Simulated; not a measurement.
# Bi3Mo: one candidate structure, part 2 of 4

Aim: relax Bi3Mo from this start, A15 type (Pm-3n, No. 223), and see where it ends.

DFT PBE, scalar-relativistic, plane waves, PAW.

### 3 A loose first relaxation

input.yaml reads:

```yaml
crystal:
  lattice:
    - [6.0533510924, 0.0, 0.0]
    - [0.0, 6.0533510924, 0.0]
    - [0.0, 0.0, 6.0533510924]
  atoms:
    - { symbol: Bi, position: [0.0, 0.5, 0.25] }
    - { symbol: Bi, position: [0.0, 0.5, 0.75] }
    - { symbol: Bi, position: [0.25, 0.0, 0.5] }
    - { symbol: Bi, position: [0.75, 0.0, 0.5] }
    - { symbol: Bi, position: [0.5, 0.75, 0.0] }
    - { symbol: Bi, position: [0.5, 0.25, 0.0] }
    - { symbol: Mo, position: [0.0, 0.0, 0.0] }
    - { symbol: Mo, position: [0.5, 0.5, 0.5] }
basis:
  ecutwfc: 420
kpoints:
  mp_grid: { grid: [4, 4, 4] }
hamiltonian:
  xc: pbe
scf:
  occupations: { method: gaussian, width: 0.1 }
  lower_state_search: "off"
output:
  forces: true
  stress: true
  eigenvalues: true
relax:
  adjacent_minimum: "off"
  f_tol: 0.04
  max_steps: 70
  cell: { stress_tol: 0.4 }
```

On the command line:

```
$ dft run input.yaml --threads 1 --pin off --max-ram 2560MiB --backend cpu --events-out ev --progress --plain --runs-dir out
```

What it wrote:

```text
Warning: RAYON_NUM_THREADS=1 ignored (pool sized by the plan → 1); use --threads N
Engine: dft, x86_64-unknown-linux-gnu
Pseudopotentials: kind: paw
Pseudopotential: Bi, paw, valence charge 15, recommended cutoff 420 eV (normal), Bi.paw
Pseudopotential: Mo, paw, valence charge 14, recommended cutoff 420 eV (normal), Mo.paw
Functional definition: PBE
  parameter kappa = 0.804
  parameter beta = 0.06672455060314922
  exchange = pbe_x(kappa = kappa, mu = beta*pi^2/3)
  correlation = pbe_c(beta = beta)
Crystal: 8 atoms, lattice volume = 221.813 Å³
Basis set: ecut = 420 eV, 4385 PW (Γ), exchange–correlation on 90×90×90 points (8 copies of the dense FFT grid, shifted against one another)
Bands: 71, of which v1, the nominal top of the filled ones, is band 59 counted from 1 (58 counted from 0)
Symmetry: 48 space group operations
Space group: Pm-3n (ITA 223), of the structure as read, at distance tolerance 6.1e-5 Å
k-points: 10 of 64
Non-local potential: Bi, projectors of the file, l = 0: 2, l = 1: 2, l = 2: 2, l = 3: 2
Non-local potential: Mo, projectors of the file, l = 0: 3, l = 1: 2, l = 2: 2, l = 3: 1
PAW form: soft (Blöchl's): semilocal exchange-correlation on the pseudo side does not see the compensation charge
PAW one-centre angular grid: Bi, 590 points (default); XC on 64 Gauss nodes
PAW one-centre angular grid: Mo, 590 points (default); XC on 64 Gauss nodes
Initial density: superposition of atomic densities (neutral atoms: chi_scale 0, normalization atom), corrected by the library's trained network
Initial wavefunctions: pseudopotential atomic-orbital guess
Functional: x = pbe(κ = 0.804, μ = 0.2195149727645171), c = pbe(β = 0.06672455060314922)
SCF iter   1: F=—  HF=-84285.417191 eV  |F-HF|=—  |Δ(HF+E_count)|=         —  Δρ=7.56e-3  dr2=3.52e-2  ethr=1.77e-3  ⟨swp⟩=6.3  Hψ=2559  notcnv=0
preconditioner: auto → Resta (q_TF=auto, 2.456 Å⁻¹)  ε∞=3.2  [insulator: Δε(μ)=0.130 eV  Ē_g=17.084 eV  σ=0.100 eV  W_gap=0.62  n_scr=56 (ndim 8)  ℏωp=25.2 eV  f_vac=0.000  D(μ)=6.73/eV (n_scr^D=56)  ε∞_Penn≈3.2]
SCF iter   2: F=—  HF=-84285.420991 eV  |F-HF|=—  |Δ(HF+E_count)|=   3.80e-3  Δρ=4.06e-3  dr2=1.05e-2  ethr=2.98e-5  ⟨swp⟩=1.6  Hψ=853  notcnv=0
SCF iter   3: F=—  HF=-84285.422241 eV  |F-HF|=—  |Δ(HF+E_count)|=   1.25e-3  Δρ=3.35e-4  dr2=1.45e-4  ethr=8.91e-6  ⟨swp⟩=1.0  Hψ=683  notcnv=0
SCF iter   4: F=—  HF=-84285.422318 eV  |F-HF|=—  |Δ(HF+E_count)|=   7.75e-5  Δρ=7.27e-5  dr2=8.08e-6  ethr=1.23e-7  ⟨swp⟩=2.9  Hψ=1292  notcnv=0
SCF iter   5: F=—  HF=-84285.422285 eV  |F-HF|=—  |Δ(HF+E_count)|=   3.26e-5  Δρ=8.24e-6  dr2=1.34e-7  ethr=6.85e-9  ⟨swp⟩=2.0  Hψ=845  notcnv=0
SCF iter   6: F=-84285.422285 eV  HF=-84285.422285 eV  |F-HF|=3.25e-9  |Δ(HF+E_count)|=   5.67e-8  Δρ=2.54e-6  dr2=7.99e-9  ethr=8.47e-11  ⟨swp⟩=9.0  Hψ=2989  notcnv=0
SCF 1 converged in 6 iterations: F = -84285.422285 eV  dr2 = 7.99e-9
relax step   1: F+E_penalty+E_count = -84285.42228536 eV  Δ(F+E_penalty+E_count) = +0.000e0 eV  max|allowed force component| = 6.708e-17 eV/Å  Δτ_max = 0.0000 Å  P = -4.332 GPa  Ω = 221.813 Å³  (6 SCF iters, dr2 threshold 1.00e-7 eV, accepted)
Crystal: 8 atoms, lattice volume = 196.232 Å³
Basis set: ecut = 420 eV, 3887 PW (Γ), exchange–correlation on 90×90×90 points (8 copies of the dense FFT grid, shifted against one another)
Initial density: handed on by an earlier stage of this run
Initial wavefunctions: those handed on with the density
iter 1 solved again at ethr=2.91e-5 eV; its pass at ethr=3.10e-3 eV (dr2=3.44e-2 eV) is discarded
SCF iter   1: F=—  HF=-84285.456327 eV  |F-HF|=—  |Δ(HF+E_count)|=         —  Δρ=3.13e-3  dr2=3.38e-2  ethr=2.91e-5  ⟨swp⟩=2.6  Hψ=3918  notcnv=0
preconditioner: auto → Resta (q_TF=auto, 2.507 Å⁻¹)  ε∞=3.3  [insulator: Δε(μ)=0.119 eV  Ē_g=17.531 eV  σ=0.100 eV  W_gap=0.54  n_scr=56 (ndim 8)  ℏωp=26.8 eV  f_vac=0.000  D(μ)=3.00/eV (n_scr^D=18)  ε∞_Penn≈3.3]
SCF iter   2: F=—  HF=-84285.452129 eV  |F-HF|=—  |Δ(HF+E_count)|=   4.20e-3  Δρ=1.72e-3  dr2=7.92e-3  ethr=2.87e-5  ⟨swp⟩=1.0  Hψ=710  notcnv=0
preconditioner: auto → Kerker (q_TF=auto, 2.507 Å⁻¹)  [metal: Δε(μ)=0.096 eV  Ē_g=17.550 eV  σ=0.100 eV  W_gap=0.44  n_scr=56 (ndim 8)  ℏωp=26.8 eV  f_vac=0.000  D(μ)=3.20/eV (n_scr^D=18)]
SCF iter   3: F=—  HF=-84285.450999 eV  |F-HF|=—  |Δ(HF+E_count)|=   1.13e-3  Δρ=6.03e-4  dr2=1.83e-3  ethr=6.72e-6  ⟨swp⟩=2.0  Hψ=861  notcnv=0
SCF iter   4: F=—  HF=-84285.450814 eV  |F-HF|=—  |Δ(HF+E_count)|=   1.85e-4  Δρ=1.25e-4  dr2=3.23e-5  ethr=1.55e-6  ⟨swp⟩=1.6  Hψ=752  notcnv=0
SCF iter   5: F=—  HF=-84285.450680 eV  |F-HF|=—  |Δ(HF+E_count)|=   1.34e-4  Δρ=4.81e-5  dr2=4.75e-6  ethr=2.74e-8  ⟨swp⟩=2.0  Hψ=1262  notcnv=0
SCF iter   6: F=-84285.450680 eV  HF=-84285.450680 eV  |F-HF|=2.51e-7  |Δ(HF+E_count)|=   1.87e-8  Δρ=9.81e-6  dr2=3.36e-7  ethr=6.78e-10  ⟨swp⟩=6.9  Hψ=3170  notcnv=0
SCF 2 converged in 6 iterations: F = -84285.450680 eV  dr2 = 3.36e-7
relax step   2: F+E_penalty+E_count = -84285.45068013 eV  Δ(F+E_penalty+E_count) = -2.839e-2 eV  max|allowed force component| = 1.179e-16 eV/Å  Δτ_max = 0.0000 Å  P = +5.175 GPa  Ω = 196.232 Å³  energy of the carried Pulay correction = +5.792e-3 eV  (6 SCF iters, dr2 threshold 8.00e-7 eV, accepted)
Crystal: 8 atoms, lattice volume = 209.376 Å³
Basis set: ecut = 420 eV, 4067 PW (Γ), exchange–correlation on 90×90×90 points (8 copies of the dense FFT grid, shifted against one another)
iter 1 solved again at ethr=1.24e-5 eV; its pass at ethr=3.10e-3 eV (dr2=1.46e-2 eV) is discarded
SCF iter   1: F=—  HF=-84285.625273 eV  |F-HF|=—  |Δ(HF+E_count)|=         —  Δρ=1.84e-3  dr2=1.62e-2  ethr=1.24e-5  ⟨swp⟩=1.8  Hψ=3923  notcnv=0
preconditioner: auto → Resta (q_TF=auto, 2.480 Å⁻¹)  ε∞=3.2  [insulator: Δε(μ)=0.162 eV  Ē_g=17.317 eV  σ=0.100 eV  W_gap=0.72  n_scr=56 (ndim 8)  ℏωp=25.9 eV  f_vac=0.000  D(μ)=4.86/eV (n_scr^D=26)  ε∞_Penn≈3.2]
SCF iter   2: F=—  HF=-84285.623610 eV  |F-HF|=—  |Δ(HF+E_count)|=   1.66e-3  Δρ=9.58e-4  dr2=3.42e-3  ethr=1.24e-5  ⟨swp⟩=1.1  Hψ=711  notcnv=0
SCF iter   3: F=—  HF=-84285.623176 eV  |F-HF|=—  |Δ(HF+E_count)|=   4.33e-4  Δρ=1.86e-4  dr2=8.10e-5  ethr=2.90e-6  ⟨swp⟩=2.0  Hψ=815  notcnv=0
SCF iter   4: F=—  HF=-84285.623071 eV  |F-HF|=—  |Δ(HF+E_count)|=   1.05e-4  Δρ=3.72e-5  dr2=4.72e-6  ethr=6.87e-8  ⟨swp⟩=2.2  Hψ=939  notcnv=0
iter 5 did not close the SCF: its close was put off for the readings that it lacked (scf_convergence_deferred on its scf_iter line)
SCF iter   5: F=-84285.623070 eV  HF=-84285.623070 eV  |F-HF|=3.73e-9  |Δ(HF+E_count)|=   6.41e-7  Δρ=6.61e-6  dr2=9.25e-8  ethr=4.00e-9  ⟨swp⟩=2.0  Hψ=1139  notcnv=0
SCF iter   6: F=-84285.623070 eV  HF=-84285.623070 eV  |F-HF|=2.33e-10  |Δ(HF+E_count)|=   2.65e-8  Δρ=1.06e-6  dr2=1.76e-9  ethr=7.84e-11  ⟨swp⟩=2.5  Hψ=2677  notcnv=0
SCF 3 converged in 6 iterations: F = -84285.623070 eV  dr2 = 1.76e-9
relax step   3: F+E_penalty+E_count = -84285.62307046 eV  Δ(F+E_penalty+E_count) = -1.724e-1 eV  max|allowed force component| = 1.024e-16 eV/Å  Δτ_max = 0.0000 Å  P = -0.549 GPa  Ω = 209.376 Å³  energy of the carried Pulay correction = +2.730e-3 eV  (6 SCF iters, dr2 threshold 8.00e-7 eV, accepted)
Crystal: 8 atoms, lattice volume = 207.930 Å³
iter 1 solved again at ethr=1.86e-7 eV; its pass at ethr=3.10e-3 eV (dr2=2.19e-4 eV) is discarded
SCF iter   1: F=—  HF=-84285.625986 eV  |F-HF|=—  |Δ(HF+E_count)|=         —  Δρ=1.78e-4  dr2=1.22e-4  ethr=1.86e-7  ⟨swp⟩=3.0  Hψ=3251  notcnv=0
preconditioner: auto → Resta (q_TF=auto, 2.482 Å⁻¹)  ε∞=3.3  [insulator: Δε(μ)=0.153 eV  Ē_g=17.318 eV  σ=0.100 eV  W_gap=0.67  n_scr=56 (ndim 8)  ℏωp=26.0 eV  f_vac=0.000  D(μ)=4.56/eV (n_scr^D=26)  ε∞_Penn≈3.3]
SCF iter   2: F=—  HF=-84285.625973 eV  |F-HF|=—  |Δ(HF+E_count)|=   1.38e-5  Δρ=9.82e-5  dr2=2.86e-5  ethr=1.04e-7  ⟨swp⟩=1.0  Hψ=710  notcnv=0
SCF iter   3: F=—  HF=-84285.625969 eV  |F-HF|=—  |Δ(HF+E_count)|=   3.46e-6  Δρ=1.95e-5  dr2=9.60e-7  ethr=2.43e-8  ⟨swp⟩=2.1  Hψ=826  notcnv=0
iter 4 did not close the SCF: its close was put off for the readings that it lacked (scf_convergence_deferred on its scf_iter line)
SCF iter   4: F=-84285.625969 eV  HF=-84285.625969 eV  |F-HF|=3.03e-8  |Δ(HF+E_count)|=   4.51e-8  Δρ=4.07e-6  dr2=4.22e-8  ethr=8.14e-10  ⟨swp⟩=3.0  Hψ=1317  notcnv=0
iter 5 did not close the SCF: its close was put off for the readings that it lacked (scf_convergence_deferred on its scf_iter line)
SCF iter   5: F=-84285.625969 eV  HF=-84285.625969 eV  |F-HF|=2.76e-10  |Δ(HF+E_count)|=   1.23e-8  Δρ=7.75e-7  dr2=1.48e-9  ethr=3.58e-11  ⟨swp⟩=2.0  Hψ=1194  notcnv=0
SCF iter   6: F=-84285.625969 eV  HF=-84285.625969 eV  |F-HF|=1.46e-11  |Δ(HF+E_count)|=  1.16e-10  Δρ=1.89e-7  dr2=6.49e-11  ethr=1.25e-12  ⟨swp⟩=1.0  Hψ=2034  notcnv=0
SCF 4 converged in 6 iterations: F = -84285.625969 eV  dr2 = 6.49e-11
relax step   4: F+E_penalty+E_count = -84285.62596923 eV  Δ(F+E_penalty+E_count) = -2.899e-3 eV  max|allowed force component| = 7.589e-17 eV/Å  Δτ_max = 0.0000 Å  P = -0.017 GPa  Ω = 207.930 Å³  energy of the carried Pulay correction = +3.058e-3 eV  (6 SCF iters, dr2 threshold 7.54e-7 eV, accepted)
Basis set: ecut = 420 eV, 4067 PW (Γ), exchange–correlation on 80×80×80 points (8 copies of the dense FFT grid, shifted against one another)
Initial wavefunctions: pseudopotential atomic-orbital guess (no wavefunctions were taken with the density)
iter 1 solved again at ethr=2.23e-7 eV; its pass at ethr=3.10e-3 eV (dr2=2.63e-4 eV) is discarded
SCF iter   1: F=—  HF=-84285.622535 eV  |F-HF|=—  |Δ(HF+E_count)|=         —  Δρ=1.01e-4  dr2=3.78e-6  ethr=2.23e-7  ⟨swp⟩=3.6  Hψ=4532  notcnv=0
preconditioner: auto → Resta (q_TF=auto, 2.482 Å⁻¹)  ε∞=3.3  [insulator: Δε(μ)=0.155 eV  Ē_g=17.320 eV  σ=0.100 eV  W_gap=0.68  n_scr=56 (ndim 8)  ℏωp=26.0 eV  f_vac=0.000  D(μ)=4.57/eV (n_scr^D=26)  ε∞_Penn≈3.3]
SCF iter   2: F=—  HF=-84285.622677 eV  |F-HF|=—  |Δ(HF+E_count)|=   1.42e-4  Δρ=5.09e-5  dr2=8.62e-7  ethr=3.20e-9  ⟨swp⟩=2.0  Hψ=1218  notcnv=0
SCF iter   3: F=—  HF=-84285.622678 eV  |F-HF|=—  |Δ(HF+E_count)|=   6.88e-7  Δρ=6.23e-6  dr2=1.97e-8  ethr=7.31e-10  ⟨swp⟩=2.6  Hψ=1310  notcnv=0
iter 4 did not close the SCF: its close was put off for the readings that it lacked (scf_convergence_deferred on its scf_iter line)
SCF iter   4: F=-84285.622678 eV  HF=-84285.622678 eV  |F-HF|=0.00e0  |Δ(HF+E_count)|=   1.61e-8  Δρ=5.61e-7  dr2=3.23e-10  ethr=1.67e-11  ⟨swp⟩=2.0  Hψ=924  notcnv=0
iter 5 did not close the SCF: its close was put off for the readings that it lacked (scf_convergence_deferred on its scf_iter line)
SCF iter   5: F=-84285.622678 eV  HF=-84285.622678 eV  |F-HF|=1.46e-11  |Δ(HF+E_count)|=  4.80e-10  Δρ=1.13e-7  dr2=2.39e-11  ethr=1.00e-12  ⟨swp⟩=1.1  Hψ=711  notcnv=0
SCF iter   6: F=-84285.622678 eV  HF=-84285.622678 eV  |F-HF|=1.46e-11  |Δ(HF+E_count)|=  1.46e-11  Δρ=1.58e-8  dr2=5.54e-13  ethr=1.00e-12  ⟨swp⟩=1.9  Hψ=1699  notcnv=0
SCF 5 converged in 6 iterations: F = -84285.622678 eV  dr2 = 5.54e-13
relax step   5: F+E_penalty+E_count = -84285.62267785 eV  Δ(F+E_penalty+E_count) = +3.291e-3 eV  max|allowed force component| = 3.224e-17 eV/Å  Δτ_max = 0.0000 Å  P = -0.015 GPa  Ω = 207.930 Å³  stress off target by 1.45e-2 GPa  SCF on the basis re-selected at this cell (its energy is not comparable with the rows above)  (6 SCF iters)
basis re-selected at this cell: Δ(F+E_penalty+E_count) = +3.291e-3 eV, ΔP = +0.002 GPa vs the last step (what re-selecting the basis moved, of the pressure what is left beyond the Pulay correction that the steps carried, after the strain that the cell walked since its last selection, with what the two solves' SCF thresholds leave and, on support functions, any second-order correction that the steps lacked; it is no measure of the basis error at this ecutwfc). The dense FFT grid was sized anew with the basis: this SCF ran on 40×40×40 points, the steps before it on 45×45×45, so part of this shift can come from that change (see relax.cell in the input reference). This SCF's stress stands 1.45e-2 GPa from its target on what of the cell is left free (relax.cell.stress_tol is 4.00e-1 GPa) and its largest allowed force component is 3.22e-17 eV/Å (relax.f_tol is 4.00e-2 eV/Å): within both
SCF converged after 6 iterations
Free energy (F): -84285.622678 eV
Harris-Foulkes:  -84285.622678 eV  (|F-HF|=1.46e-11)
Internal energy: -84285.599812 eV  (E = F + TS)
E sigma→0 (E₀):  -84285.611245 eV
Entropy (-TS):   -0.022866 eV (-2.858 meV/atom)
Fermi energy:    13.870233 eV
--- Per-component energies (eV) ---
  E_band       = -599.468590
  E_kinetic    = 2695.010874
  E_local      = -9940.937940  (includes V_loc(G=0)·N_el)
  E_nonlocal   = 3652.162908
  E_hartree    = 3160.653520
  E_xc         = -1272.342714
  E_vxc        = -1320.586931  (∫ρ·V_xc dr)
  E_paw        = -70383.737506  (= ΣΔE_a)
  E_vpaw       = -2006.421979  (= ΣTr[D̂ρ^β])
  E_aug_tail   = -0.002512  (compensation charges beyond the density's cutoff)
  E_ewald      = -12196.406443
  E_smearing   = -0.022866  (= −TS)
  E_closure    = 0.000000  (closes the sum)
  Σ components = -84285.622678   (vs F -84285.622678, Δ=0.00e0)
--- Forces (eV/Å), atoms counted from 1 ---
  atom   1  Bi     0.00000000    -0.00000000    -0.00000000
  atom   2  Bi    -0.00000000     0.00000000    -0.00000000
  atom   3  Bi    -0.00000000     0.00000000    -0.00000000
  atom   4  Bi    -0.00000000    -0.00000000     0.00000000
  atom   5  Bi    -0.00000000     0.00000000    -0.00000000
  atom   6  Bi     0.00000000     0.00000000     0.00000000
  atom   7  Mo    -0.00000000    -0.00000000     0.00000000
  atom   8  Mo     0.00000000     0.00000000     0.00000000
  max |Σ_I F_I| component: 4.51e-17 eV/Å
--- Stress (GPa, compression-positive) ---
       -0.014537      -0.000000      -0.000000
       -0.000000      -0.014537      -0.000000
       -0.000000      -0.000000      -0.014537
  P = ⅓ Tr σ = -0.0145 GPa (-0.145 kbar)
--- Band table (eV; the first three rows and the last of 10) ---
  k-point 0: bands = ["-46.9235", "-46.9235", "-20.9958", "-20.9958", "-20.9958", "-20.9951", "-20.9951", "-20.9951", "-9.4939", "-9.4821", "-9.4821", "-9.2265", "-9.2265", "-9.2265", "-9.1434", "-9.1434", "-9.1434", "-9.0393", "-9.0018", "-9.0018", "-9.0018", "-8.9924", "-8.9924", "-8.9764", "-8.9506", "-8.9506", "-8.9506", "-8.9389", "-8.9389", "-8.9389", "-8.9273", "-8.9273", "-8.9273", "-8.9127", "-8.9127", "-8.8007", "-8.8007", "-8.8007", "0.0766", "2.3028", "2.3028", "4.6050", "4.6050", "4.6050", "8.8886", "8.8886", "9.4208", "9.8195", "9.8195", "9.8195", "11.2576", "11.2576", "11.2576", "12.8398", "12.8398", "12.8398", "13.6718", "13.6718", "13.6718", "14.1288", "14.1288", "14.5522", "14.5522", "15.7953", "16.4738", "16.4840", "16.4840", "16.4840", "17.2001", "17.2001", "17.2001"]
  k-point 1: bands = ["-46.9235", "-46.9235", "-20.9958", "-20.9957", "-20.9957", "-20.9953", "-20.9952", "-20.9952", "-9.4891", "-9.4832", "-9.3871", "-9.2187", "-9.2104", "-9.2104", "-9.1601", "-9.1263", "-9.1263", "-9.0288", "-9.0098", "-9.0098", "-8.9999", "-8.9896", "-8.9880", "-8.9717", "-8.9635", "-8.9635", "-8.9542", "-8.9482", "-8.9482", "-8.9473", "-8.9441", "-8.9350", "-8.9350", "-8.9077", "-8.9051", "-8.9018", "-8.7980", "-8.7980", "0.3202", "1.8679", "2.5256", "4.0416", "4.6276", "4.6276", "8.5230", "8.9193", "9.4321", "9.4321", "10.3959", "11.1541", "11.4602", "11.8405", "11.8405", "12.1709", "12.5785", "12.9820", "12.9820", "13.6826", "13.6826", "14.2119", "14.2133", "14.5382", "14.8062", "15.9294", "15.9294", "15.9967", "16.4786", "16.6390", "16.6390", "16.8454", "17.4530"]
  k-point 2: bands = ["-46.9235", "-46.9235", "-20.9957", "-20.9957", "-20.9955", "-20.9955", "-20.9953", "-20.9953", "-9.4860", "-9.4860", "-9.1970", "-9.1970", "-9.1963", "-9.1963", "-9.1435", "-9.1435", "-9.0761", "-9.0761", "-9.0495", "-9.0495", "-9.0069", "-9.0069", "-8.9914", "-8.9914", "-8.9852", "-8.9852", "-8.9622", "-8.9622", "-8.9568", "-8.9568", "-8.9423", "-8.9423", "-8.9411", "-8.9411", "-8.9029", "-8.9029", "-8.7955", "-8.7955", "1.0005", "1.0005", "3.1587", "3.1587", "4.6508", "4.6508", "8.6914", "8.6914", "9.1671", "9.1671", "11.3683", "11.3683", "11.9885", "11.9885", "12.3082", "12.3082", "13.2271", "13.2271", "13.3109", "13.3109", "13.8081", "13.8081", "14.5638", "14.5638", "14.8541", "14.8541", "15.2154", "15.2154", "16.5399", "16.5399", "16.6957", "16.6957", "16.9417"]
  k-point 9: bands = ["-46.9235", "-46.9235", "-20.9956", "-20.9956", "-20.9956", "-20.9956", "-20.9956", "-20.9956", "-9.1503", "-9.1503", "-9.1503", "-9.1503", "-9.1503", "-9.1503", "-9.0809", "-9.0809", "-9.0809", "-9.0809", "-9.0809", "-9.0809", "-9.0777", "-9.0777", "-9.0777", "-9.0777", "-9.0397", "-9.0397", "-8.9788", "-8.9788", "-8.9788", "-8.9788", "-8.9788", "-8.9788", "-8.9407", "-8.9407", "-8.9407", "-8.9407", "-8.9407", "-8.9407", "2.5190", "2.5190", "2.5190", "2.5190", "2.5190", "2.5190", "8.6475", "8.6475", "12.3056", "12.3056", "12.3056", "12.3056", "12.7362", "12.7362", "12.7362", "12.7362", "12.7362", "12.7362", "13.0597", "13.0597", "13.0597", "13.0597", "13.0597", "13.0597", "15.8129", "15.8129", "15.8129", "15.8129", "15.8129", "15.8129", "17.3694", "17.3694", "17.3694"]
--- Relaxed structure (4 steps of the walk, 4 accepted, 1 SCFs on fresh bases) ---
  F+E_penalty+E_count = -84285.62267785 eV   max|allowed force component| = 3.224e-17 eV/Å   (the final SCF, on the basis selected at the relaxed cell)
  cell:  # Å, volume = 207.9300 Å³
    - [5.924327569355046, -4.49383653690355e-34, 2.246918268451775e-34]
    - [-4.49383653690355e-34, 5.924327569355046, -2.5679065925163143e-34]
    - [2.246918268451775e-34, -2.5679065925163143e-34, 5.924327569355046]
  atoms:
    - { symbol: Bi, position: [6.361114644362927e-35, 0.5, 0.25] }
    - { symbol: Bi, position: [-1.0590810542698676e-34, 0.5, 0.7500000000000001] }
    - { symbol: Bi, position: [0.25, -2.2175868896955213e-34, 0.5] }
    - { symbol: Bi, position: [0.7500000000000001, -9.416355315295948e-35, 0.5] }
    - { symbol: Bi, position: [0.5, 0.7500000000000001, -3.5130089341711227e-35] }
    - { symbol: Bi, position: [0.5, 0.25, -3.513008934171124e-35] }
    - { symbol: Mo, position: [-2.2391289256126072e-35, -2.2441001646703985e-34, 1.988495623115731e-36] }
    - { symbol: Mo, position: [0.5, 0.5, 0.5] }
```

Wall time 45 s (1 thread of Intel Xeon 6975P-C (Granite Rapids), shared host); peak memory 0.55 GiB.

The steps of the relaxation:

| step | E - E(step 1) (eV/cell) | largest force component (eV/Å) | pressure (GPa) | volume (Å³) |
| --- | --- | --- | --- | --- |
| 1 | 0.0000 | 0.0000 | -4.33 | 221.81 |
| 2 | -0.0284 | 0.0000 | 5.18 | 196.23 |
| 3 | -0.2008 | 0.0000 | -0.55 | 209.38 |
| 4 | -0.2037 | 0.0000 | -0.02 | 207.93 |
| 5 | -0.2004 | 0.0000 | -0.01 | 207.93 |

Step 1 is the start. Step 5 repeats the geometry before it on a plane-wave basis chosen anew for that cell, so its energy need not be comparable with the rows above.

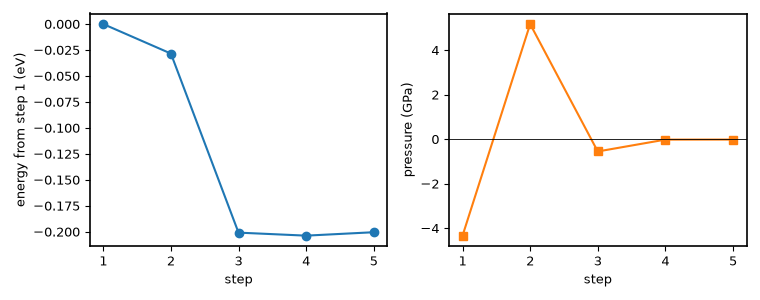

Energy and pressure along the relaxation.

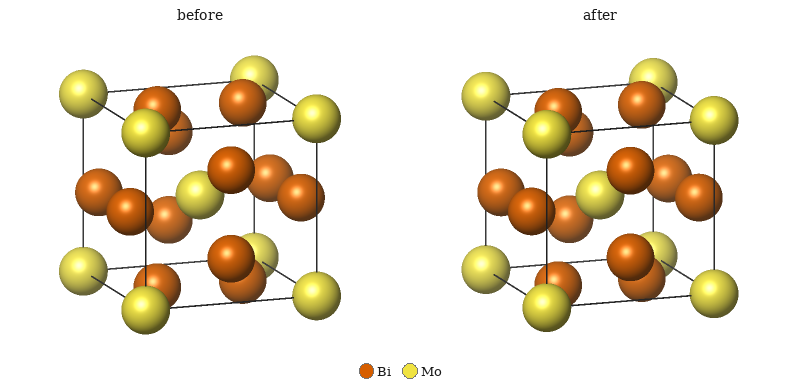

The structure before (left) and after (right) the relaxation, drawn at the same scale.

|  | before | after | change |
| --- | --- | --- | --- |
| a (Å) | 6.053 | 5.924 | -2.1 % |
| b (Å) | 6.053 | 5.924 | -2.1 % |
| c (Å) | 6.053 | 5.924 | -2.1 % |
| volume (Å³/atom) | 27.73 | 25.99 | -6.3 % |
| shortest distance (Å) | 3.027 | 2.962 | -2.1 % |
| space group (0.01 Å) | Pm-3n | Pm-3n | same |

The run keeps the 48 symmetry operations of the start, so it could not have lowered the symmetry.

[end of part 2 of 4]
